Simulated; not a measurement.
# States layer by layer in CO/W(100)

The density of states of CO/W(100), projected onto the atoms of each layer (r²SCAN, 5 × 5 k-points in the plane). Symbols along the top name the layers, the dashed line is the Fermi level. The brightest or darkest 1 % of values share one colour.

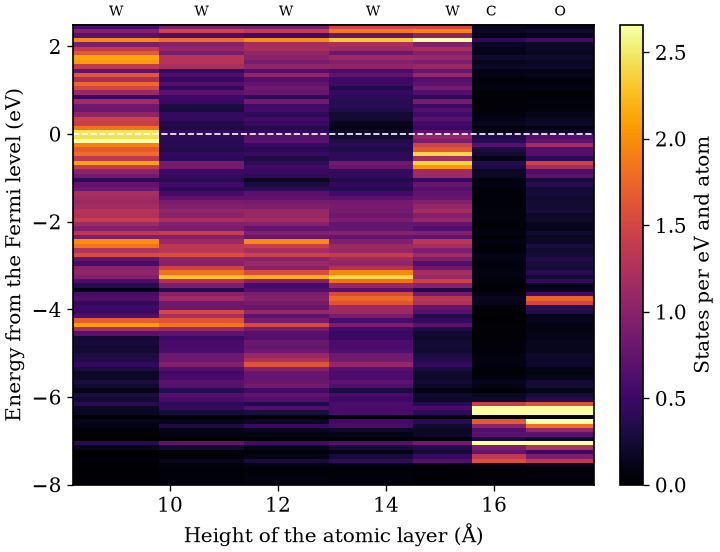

The filled O states in this window gather around −6.5 eV: 48 % of them lie within 0.75 eV of it. Within 1 eV of the Fermi level the W layer at 9.0 Å has the most states, 1.50 per eV and atom, and the C layer at 16.0 Å the fewest, 0.19. There is one CO to 20.0 Å² of surface. CO sits on the upper face alone, in hollows; whether it would rather sit elsewhere isn't told here. The lower face is bare. Only some of the empty bands were computed, so the map stops below the last of them and may lack states near its top. Spin–orbit coupling is left out.

Cost of the run (relaxation of atoms and DOS, r2SCAN, W10CO, 24 atoms, k-mesh 5×5×1, cutoff 500 eV): 11 min of wall time on 4 threads of Arm Neoverse V1, shared host.
